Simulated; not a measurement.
# Gap series from Be(0001) / 3.5 Å vacuum / Be(0001), part 2 of 2

The current across several gaps between the same faces, first Be(0001) / 3.5 Å vacuum / Be(0001).

unnamed code; plane-wave DFT, r2SCAN, PAW files; density and current solved under bias between two reservoirs (Landauer), atoms on ideal sites.

So far, voltage drop at 0.25 V (V): step 2 (gap of 3.5 Å) 0.192.

### Step 3. The sweep at 4.5 Å, gap 4.5 A, plane to plane

The electrodes are moved to 4.5 Å; the physical settings stay.

The cell differs from the one that the last finished run ended in (c 64.083 → 65.083 Å).

Input file input.yaml:

```yaml
crystal:
  lattice:
    - [2.2866, 0.0, 0.0]
    - [-1.1433, 1.9802536883, 0.0]
    - [0.0, 0.0, 65.0829]
  atoms:
    - { symbol: Be, position: [0.3333333333, 0.6666666667, 0.1075551335] }
    - { symbol: Be, position: [0.6666666667, 0.3333333333, 0.13508387] }
    - { symbol: Be, position: [0.3333333333, 0.6666666667, 0.1626126064] }
    - { symbol: Be, position: [0.6666666667, 0.3333333333, 0.1901413428] }
    - { symbol: Be, position: [0.3333333333, 0.6666666667, 0.2176700792] }
    - { symbol: Be, position: [0.6666666667, 0.3333333333, 0.2451988157] }
    - { symbol: Be, position: [0.3333333333, 0.6666666667, 0.2727275521] }
    - { symbol: Be, position: [0.6666666667, 0.3333333333, 0.3002562885] }
    - { symbol: Be, position: [0.3333333333, 0.6666666667, 0.3277850249] }
    - { symbol: Be, position: [0.6666666667, 0.3333333333, 0.3553137614] }
    - { symbol: Be, position: [0.3333333333, 0.6666666667, 0.3828424978] }
    - { symbol: Be, position: [0.6666666667, 0.3333333333, 0.4103712342] }
    - { symbol: Be, position: [0.3333333333, 0.6666666667, 0.4378999707] }
    - { symbol: Be, position: [0.6666666667, 0.3333333333, 0.4654287071] }
    - { symbol: Be, position: [0.6666666667, 0.3333333333, 0.5345712929] }
    - { symbol: Be, position: [0.3333333333, 0.6666666667, 0.5621000293] }
    - { symbol: Be, position: [0.6666666667, 0.3333333333, 0.5896287658] }
    - { symbol: Be, position: [0.3333333333, 0.6666666667, 0.6171575022] }
    - { symbol: Be, position: [0.6666666667, 0.3333333333, 0.6446862386] }
    - { symbol: Be, position: [0.3333333333, 0.6666666667, 0.6722149751] }
    - { symbol: Be, position: [0.6666666667, 0.3333333333, 0.6997437115] }
    - { symbol: Be, position: [0.3333333333, 0.6666666667, 0.7272724479] }
    - { symbol: Be, position: [0.6666666667, 0.3333333333, 0.7548011843] }
    - { symbol: Be, position: [0.3333333333, 0.6666666667, 0.7823299208] }
    - { symbol: Be, position: [0.6666666667, 0.3333333333, 0.8098586572] }
    - { symbol: Be, position: [0.3333333333, 0.6666666667, 0.8373873936] }
    - { symbol: Be, position: [0.6666666667, 0.3333333333, 0.86491613] }
    - { symbol: Be, position: [0.3333333333, 0.6666666667, 0.8924448665] }
kpoints:
  mp_grid: { grid: [10, 10, 1] }
hamiltonian:
  xc: r2scan
scf:
  occupations: { method: fermi_dirac, width: 0.1 }
  max_iter: 80
output:
  current_voltage:
    leads: [[6, 8], [20, 22]]
    bias: [0.25, 0.5, 1.0]
    kmesh: [22, 22]
    de: 0.036
    electrode_ends: [13, 14]
  write_potential: true
  write_density: true
  volumetric_format: npy
```

On the command line:

```console
$ dft run input.yaml --threads 8 --pin off --max-ram 14336MiB --backend cpu --events-out ev --progress --plain --runs-dir out
```

Numbers of over 12 decimals in the logs are rounded to 6 here.

What it wrote:

```text
[...]
Crystal: 28 atoms, lattice volume = 294.699 Å³
Basis set: ecut = 500 eV, 7335 PW (Γ), exchange–correlation on 72×72×1920 points (64 copies of the dense FFT grid, shifted against one another)
Bands: 56, of which v1, the nominal top of the filled ones, is band 28 counted from 1 (27 counted from 0)
Symmetry: 12 space group operations
[...]
k-points: 14 of 100 (time reversal used)
[...]
k-point 2: bands = [... 24 lower, 1.3617, 1.3790, 3.0490, 3.3110, 3.3157, 3.5855, 6.7726, 6.8121, ... 24 higher]
  k-point 13: bands = [... 24 lower, 4.5292, 4.5296, 4.5523, 4.5525, 4.7202, 4.7204, 4.8910, 4.8941, ... 24 higher]
--- Current–voltage curve ---
[...]
electrodes : end at 30.29 and 34.79 Å
  density    : 77 bands, filled at a thermal energy of 1.000e-1 eV; current at 300 K
[...]
At 0 V the conductance is 1.4620e-7 S, 3.2288e12 S/m².
[key lines of the parts left out:]
SCF converged after 8 iterations
Free energy (F): -2611.091350 eV
Fermi energy:    4.743456 eV
```

Elapsed: 46 s, on 8 threads of Intel Xeon 6975P-C (Granite Rapids), shared host; peak memory 2.4 GiB; 5.1 min of CPU time.

This step gave:

```yaml
free_energy: -2611.0914 eV
energy_at_zero_smearing: -2611.0092 eV
fermi_energy: 4.743 eV
conductance_at_0_v: 3.23e12 S/m²
conductance_at_0_v_per_cell: 0.001887 G₀
current_at_0p25_v: 2.88e-8 A
voltage_drop_at_0p25_v: 0.2342 V
current_at_0p5_v: 4.27e-8 A
voltage_drop_at_0p5_v: 0.4823 V
current_at_1_v: 7.33e-8 A
voltage_drop_at_1_v: 0.9829 V
i_v_at_the_lowest_positive_bias_per_cell: 0.001485 G₀
```

Cell area 4.528 Å². Table of current through one cell, I by bias:

| bias (V) | current through one cell, I (nA) |
| --- | --- |
| 0.000 | 0 |
| 0.250 | 28.8 |
| 0.500 | 42.7 |
| 1.000 | 73.3 |

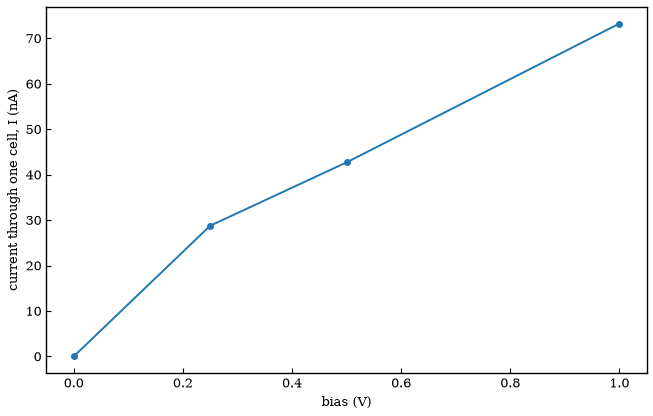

Current through one cell, I, plotted against bias.

I/V at 0.25 V is 0.001485 G0 per cell, against 0.02730 at 3.5 Å. The conductance at 0 V is 1.3 times that: the 0 V transmission averaged over ±0.125 eV is 0.0019; the step from there to 0.0015 is the change of the transmission under bias.

### Step 4. The sweep at 5.5 Å, gap 5.5 A, plane to plane

The gap changes to 5.5 Å.

The cell differs from the one that the last finished run ended in (c 65.083 → 66.083 Å).

Input file input.yaml:

```yaml
crystal:
  lattice:
    - [2.2866, 0.0, 0.0]
    - [-1.1433, 1.9802536883, 0.0]
    - [0.0, 0.0, 66.0829]
  atoms:
    - { symbol: Be, position: [0.3333333333, 0.6666666667, 0.1059275546] }
    - { symbol: Be, position: [0.6666666667, 0.3333333333, 0.1330397122] }
    - { symbol: Be, position: [0.3333333333, 0.6666666667, 0.1601518698] }
    - { symbol: Be, position: [0.6666666667, 0.3333333333, 0.1872640275] }
    - { symbol: Be, position: [0.3333333333, 0.6666666667, 0.2143761851] }
    - { symbol: Be, position: [0.6666666667, 0.3333333333, 0.2414883427] }
    - { symbol: Be, position: [0.3333333333, 0.6666666667, 0.2686005003] }
    - { symbol: Be, position: [0.6666666667, 0.3333333333, 0.2957126579] }
    - { symbol: Be, position: [0.3333333333, 0.6666666667, 0.3228248155] }
    - { symbol: Be, position: [0.6666666667, 0.3333333333, 0.3499369731] }
    - { symbol: Be, position: [0.3333333333, 0.6666666667, 0.3770491307] }
    - { symbol: Be, position: [0.6666666667, 0.3333333333, 0.4041612883] }
    - { symbol: Be, position: [0.3333333333, 0.6666666667, 0.4312734459] }
    - { symbol: Be, position: [0.6666666667, 0.3333333333, 0.4583856035] }
    - { symbol: Be, position: [0.6666666667, 0.3333333333, 0.5416143965] }
    - { symbol: Be, position: [0.3333333333, 0.6666666667, 0.5687265541] }
    - { symbol: Be, position: [0.6666666667, 0.3333333333, 0.5958387117] }
    - { symbol: Be, position: [0.3333333333, 0.6666666667, 0.6229508693] }
    - { symbol: Be, position: [0.6666666667, 0.3333333333, 0.6500630269] }
    - { symbol: Be, position: [0.3333333333, 0.6666666667, 0.6771751845] }
    - { symbol: Be, position: [0.6666666667, 0.3333333333, 0.7042873421] }
    - { symbol: Be, position: [0.3333333333, 0.6666666667, 0.7313994997] }
    - { symbol: Be, position: [0.6666666667, 0.3333333333, 0.7585116573] }
    - { symbol: Be, position: [0.3333333333, 0.6666666667, 0.7856238149] }
    - { symbol: Be, position: [0.6666666667, 0.3333333333, 0.8127359725] }
    - { symbol: Be, position: [0.3333333333, 0.6666666667, 0.8398481302] }
    - { symbol: Be, position: [0.6666666667, 0.3333333333, 0.8669602878] }
    - { symbol: Be, position: [0.3333333333, 0.6666666667, 0.8940724454] }
kpoints:
  mp_grid: { grid: [10, 10, 1] }
hamiltonian:
  xc: r2scan
scf:
  occupations: { method: fermi_dirac, width: 0.1 }
  max_iter: 80
output:
  current_voltage:
    leads: [[6, 8], [20, 22]]
    bias: [0.25, 0.5, 1.0]
    kmesh: [22, 22]
    de: 0.036
    electrode_ends: [13, 14]
  write_potential: true
  write_density: true
  volumetric_format: npy
```

What it wrote:

```text
[...]
Crystal: 28 atoms, lattice volume = 299.227 Å³
Basis set: ecut = 500 eV, 7423 PW (Γ), exchange–correlation on 72×72×1944 points (64 copies of the dense FFT grid, shifted against one another)
Bands: 56, of which v1, the nominal top of the filled ones, is band 28 counted from 1 (27 counted from 0)
Symmetry: 12 space group operations
[...]
k-points: 14 of 100 (time reversal used)
[...]
k-point 13: bands = [... 24 lower, 4.3748, 4.3748, 4.3977, 4.3977, 4.5659, 4.5659, 4.7388, 4.7392, ... 24 higher]
--- Current–voltage curve ---
[...]
electrodes : end at 30.29 and 35.79 Å
  density    : 77 bands, filled at a thermal energy of 1.000e-1 eV; current at 300 K
[...]
+0.25     1.3576e-9          8.7365e-10            1.3578e-9      3.2522e-15     +0.247           1.96e-3           90.0   8
[...]
At 0 V the conductance is 7.2509e-9 S, 1.6013e11 S/m².
[key lines of the parts left out:]
SCF converged after 8 iterations
Free energy (F): -2611.075467 eV
Fermi energy:    4.588691 eV
```

The job ended after 46 s (8 threads; peak memory 2.4 GiB).

Numbers from this step:

| Quantity | Value |
| --- | --- |
| free energy | -2611.0755 eV |
| energy at zero smearing | -2610.9944 eV |
| Fermi energy | 4.589 eV |
| conductance at 0 V | 1.60e11 S/m² |
| conductance at 0 V per cell | 9.36e-5 G₀ |
| current at 0.25 V | 1.36e-9 A |
| voltage drop at 0.25 V | 0.2467 V |
| current at 0.5 V | 1.95e-9 A |
| voltage drop at 0.5 V | 0.4963 V |
| current at 1 V | 3.55e-9 A |
| voltage drop at 1 V | 0.9943 V |
| I/V at the lowest positive bias, per cell | 7.01e-5 G₀ |

Cell area 4.528 Å². Table of current through one cell, I by bias:

| bias (V) | current through one cell, I (nA) |
| --- | --- |
| 0.000 | 0 |
| 0.250 | 1.36 |
| 0.500 | 1.95 |
| 1.000 | 3.55 |

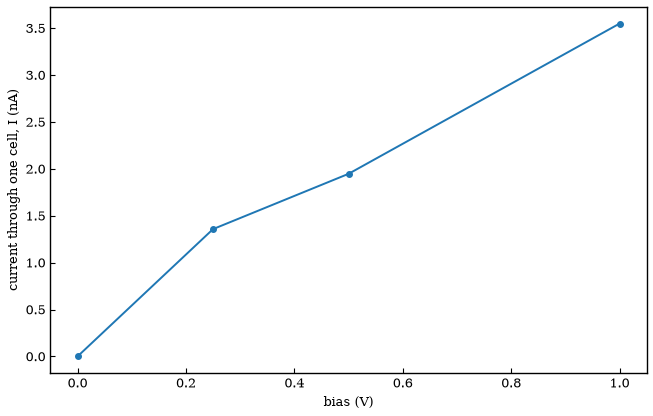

Current through one cell, I, plotted against bias.

I/V at 0.25 V is 7.01e-5 G0 per cell, against 0.001485 at 4.5 Å. The conductance at 0 V is 1.3 times that: the 0 V transmission averaged over ±0.125 eV is 9.3e-5; the step from there to 7.0e-5 is the change of the transmission under bias.

### Step 5. Gap of 6.5 Å, plane to plane

The electrodes are moved to 6.5 Å; the physical settings stay.

The cell differs from the one that the last finished run ended in (c 66.083 → 67.083 Å).

Input file input.yaml:

```yaml
crystal:
  lattice:
    - [2.2866, 0.0, 0.0]
    - [-1.1433, 1.9802536883, 0.0]
    - [0.0, 0.0, 67.0829]
  atoms:
    - { symbol: Be, position: [0.3333333333, 0.6666666667, 0.1043485001] }
    - { symbol: Be, position: [0.6666666667, 0.3333333333, 0.1310564988] }
    - { symbol: Be, position: [0.3333333333, 0.6666666667, 0.1577644974] }
    - { symbol: Be, position: [0.6666666667, 0.3333333333, 0.184472496] }
    - { symbol: Be, position: [0.3333333333, 0.6666666667, 0.2111804946] }
    - { symbol: Be, position: [0.6666666667, 0.3333333333, 0.2378884932] }
    - { symbol: Be, position: [0.3333333333, 0.6666666667, 0.2645964918] }
    - { symbol: Be, position: [0.6666666667, 0.3333333333, 0.2913044904] }
    - { symbol: Be, position: [0.3333333333, 0.6666666667, 0.318012489] }
    - { symbol: Be, position: [0.6666666667, 0.3333333333, 0.3447204876] }
    - { symbol: Be, position: [0.3333333333, 0.6666666667, 0.3714284862] }
    - { symbol: Be, position: [0.6666666667, 0.3333333333, 0.3981364849] }
    - { symbol: Be, position: [0.3333333333, 0.6666666667, 0.4248444835] }
    - { symbol: Be, position: [0.6666666667, 0.3333333333, 0.4515524821] }
    - { symbol: Be, position: [0.6666666667, 0.3333333333, 0.5484475179] }
    - { symbol: Be, position: [0.3333333333, 0.6666666667, 0.5751555165] }
    - { symbol: Be, position: [0.6666666667, 0.3333333333, 0.6018635151] }
    - { symbol: Be, position: [0.3333333333, 0.6666666667, 0.6285715138] }
    - { symbol: Be, position: [0.6666666667, 0.3333333333, 0.6552795124] }
    - { symbol: Be, position: [0.3333333333, 0.6666666667, 0.681987511] }
    - { symbol: Be, position: [0.6666666667, 0.3333333333, 0.7086955096] }
    - { symbol: Be, position: [0.3333333333, 0.6666666667, 0.7354035082] }
    - { symbol: Be, position: [0.6666666667, 0.3333333333, 0.7621115068] }
    - { symbol: Be, position: [0.3333333333, 0.6666666667, 0.7888195054] }
    - { symbol: Be, position: [0.6666666667, 0.3333333333, 0.815527504] }
    - { symbol: Be, position: [0.3333333333, 0.6666666667, 0.8422355026] }
    - { symbol: Be, position: [0.6666666667, 0.3333333333, 0.8689435012] }
    - { symbol: Be, position: [0.3333333333, 0.6666666667, 0.8956514999] }
kpoints:
  mp_grid: { grid: [10, 10, 1] }
hamiltonian:
  xc: r2scan
scf:
  occupations: { method: fermi_dirac, width: 0.1 }
  max_iter: 80
output:
  current_voltage:
    leads: [[6, 8], [20, 22]]
    bias: [0.25, 0.5, 1.0]
    kmesh: [22, 22]
    de: 0.036
    electrode_ends: [13, 14]
  write_potential: true
  write_density: true
  volumetric_format: npy
```

What it wrote:

```text
[...]
Crystal: 28 atoms, lattice volume = 303.755 Å³
Basis set: ecut = 500 eV, 7559 PW (Γ), exchange–correlation on 72×72×2000 points (64 copies of the dense FFT grid, shifted against one another)
Bands: 56, of which v1, the nominal top of the filled ones, is band 28 counted from 1 (27 counted from 0)
Symmetry: 12 space group operations
[...]
k-points: 14 of 100 (time reversal used)
[...]
density    : 77 bands, filled at a thermal energy of 1.000e-1 eV; current at 300 K
[...]
+0.25    5.7355e-11          3.3097e-11           5.7356e-11      1.6352e-16     +0.249           1.65e-3           90.4   7
      +0.5    8.0435e-11          6.5196e-11           8.0427e-11      9.6812e-15     +0.497           3.33e-3           90.6   8
        +1    1.5346e-10          1.4158e-10           1.5314e-10      1.0224e-14     +0.995           6.66e-3           90.9   12
  At 0 V the conductance is 3.1212e-10 S, 6.8930e9 S/m².
[key lines of the parts left out:]
SCF converged after 8 iterations
Free energy (F): -2611.070629 eV
Fermi energy:    4.440197 eV
```

It took 48 s on 8 threads; peak memory 2.4 GiB.

This step gave:

| Property | Result |
| --- | --- |
| free energy | -2611.0706 eV |
| energy at zero smearing | -2610.9896 eV |
| Fermi energy | 4.440 eV |
| conductance at 0 V | 6.89e9 S/m² |
| conductance at 0 V per cell | 4.03e-6 G₀ |
| current at 0.25 V | 5.74e-11 A |
| voltage drop at 0.25 V | 0.2486 V |
| current at 0.5 V | 8.04e-11 A |
| voltage drop at 0.5 V | 0.4973 V |
| current at 1 V | 1.53e-10 A |
| voltage drop at 1 V | 0.9947 V |
| I/V at the lowest positive bias, per cell | 2.96e-6 G₀ |

Cell area 4.528 Å². Current through one cell, I against bias:

```
bias (V)  current through one cell, I (pA)
   0.000                                 0
   0.250                              57.4
   0.500                              80.4
   1.000                               153
```

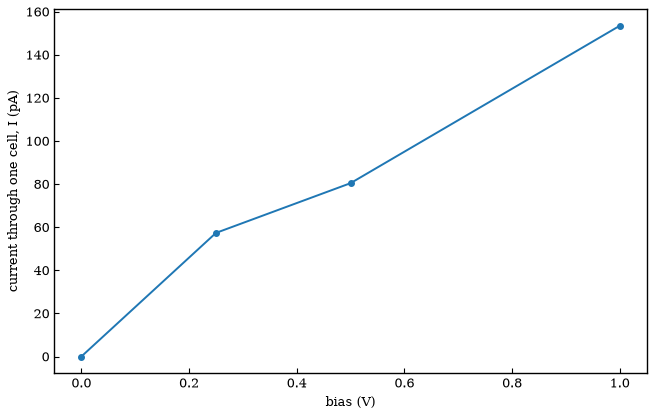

Current through one cell, I against bias.

I/V at 0.25 V is 2.96e-6 G0 per cell, against 7.01e-5 at 5.5 Å. The conductance at 0 V is 1.4 times that: the 0 V transmission averaged over ±0.125 eV is 4.0e-6; the step from there to 3.0e-6 is the change of the transmission under bias.

By hand for the two widest gaps: β = ln(7.0e-5/3.0e-6) / (6.5 − 5.5) Å = 3.16 Å⁻¹, and ħ²β²/8m = 0.9525 eV Å² × β² = 9.54 eV.

### Step 6. All levels side by side

Times are for 8 threads of Intel Xeon 6975P-C (Granite Rapids), shared host. Results by setting:

```
no.  gap (A, plane to plane)  I/V at the lowest positive bias, per cell (G₀)  current at 0.25 V (A)  current at 0.5 V (A)  time  memory (GiB)
  1                      3.5                                         0.02730                5.29e-7               8.40e-7  49 s           2.4
  2                      4.5                                        0.001485                2.88e-8               4.27e-8  46 s           2.4
  3                      5.5                                         7.01e-5                1.36e-9               1.95e-9  46 s           2.4
  4                      6.5                                         2.96e-6               5.74e-11              8.04e-11  48 s           2.4
```

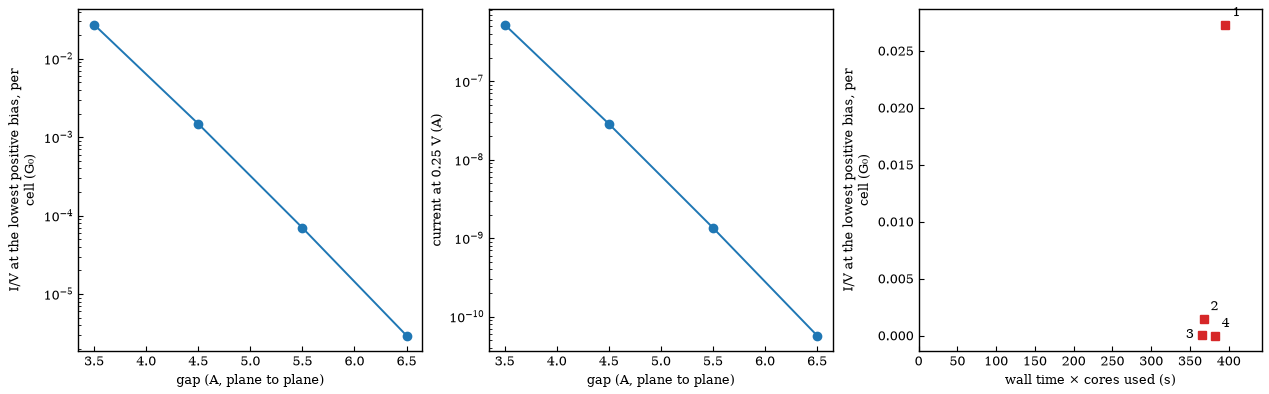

The series as plots; the last panel sets the first result against cost, with the runs numbered as in the table.

The runs together. Transmission per spin at 0 V, zone mean against energy, zero at the Fermi level:

```
energy (eV)     3.5      4.5     5.5     6.5
     -0.288  0.0390  0.00198  9.3e-5  3.8e-6
     -0.252  0.0414  0.00214  1.0e-4  4.1e-6
     -0.216  0.0447  0.00239  1.1e-4  4.5e-6
     -0.180  0.0496  0.00285  1.3e-4  5.3e-6
     -0.144  0.0566  0.00412  1.9e-4  7.5e-6
     -0.108  0.0332  0.00193  9.7e-5  4.2e-6
     -0.072  0.0339  0.00207  1.0e-4  4.5e-6
     -0.036  0.0335  0.00217  1.1e-4  4.8e-6
      0.000  0.0296  0.00161  7.9e-5  3.4e-6
      0.036  0.0299  0.00167  8.3e-5  3.6e-6
      0.072  0.0301  0.00175  8.7e-5  3.8e-6
      0.108  0.0299  0.00184  9.2e-5  4.0e-6
      0.144  0.0307  0.00201  1.0e-4  4.4e-6
      0.180  0.0298  0.00214  1.1e-4  4.8e-6
      0.216  0.0218   9.7e-4  4.6e-5  1.9e-6
      0.252  0.0226   9.9e-4  4.6e-5  1.9e-6
      0.288  0.0236  0.00101  4.7e-5  2.0e-6
```

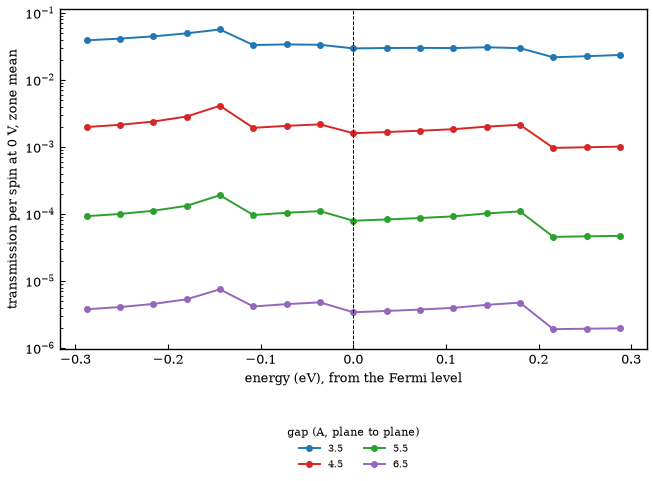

Transmission per spin at 0 V, zone mean, plotted against energy.

### Step 7. What came out

```json
{"I/V at 0.25 V, gap 3.5 Å": "0.02730 G0 per cell", "I/V at 0.25 V, gap 4.5 Å": "0.001485 G0 per cell", "I/V at 0.25 V, gap 5.5 Å": "7.01e-5 G0 per cell", "I/V at 0.25 V, gap 6.5 Å": "2.96e-6 G0 per cell", "decay constant β over all gaps": "3.04 Å⁻¹", "decay constant β between the two widest gaps": "3.16 Å⁻¹", "apparent barrier ħ²β²/8m from the widest gaps": "9.54 eV"}
```

**Reading.** Between the two widest gaps the current (at 0.25 V) falls by a factor of 24 per ångström (β = 3.2 Å⁻¹), an apparent barrier of 9.5 eV. The gaps are counted from plane to plane of nuclei. Over all gaps β is 3.0 Å⁻¹. That is more than any work function: where a lead has no states near the zone centre at the Fermi level, the current comes from states with a large wavevector along the surface, which adds ħ²k²/2m to the barrier. The conductance at 0 V is 1.3 times I/V at 4.5 Å, 1.3 times I/V at 5.5 Å and 1.4 times I/V at 6.5 Å. At 6.5 Å the 0 V transmission averaged over ±0.125 eV is 4.0e-6; the step from there to 3.0e-6 is the change of the transmission under bias. The decay is taken from the current. At 1 V the share of the bias that falls between the cuts in the two leads rises from 87 % at 3.5 Å to 99.5 % at 6.5 Å. On every other k-point the current at 6.5 Å differs by up to 42 % (at 0.25 V), so the mesh isn't converged.

[Logs are printed without paths, hosts, clocks, repeated set-up lines and the standing remarks that a program may print on its own settings, such as how far it seeks lower states.]

[Hosts, paths, dates, database ids (printed as entryN), source tags and the programs' standing remarks are cut or masked in the printed files.]
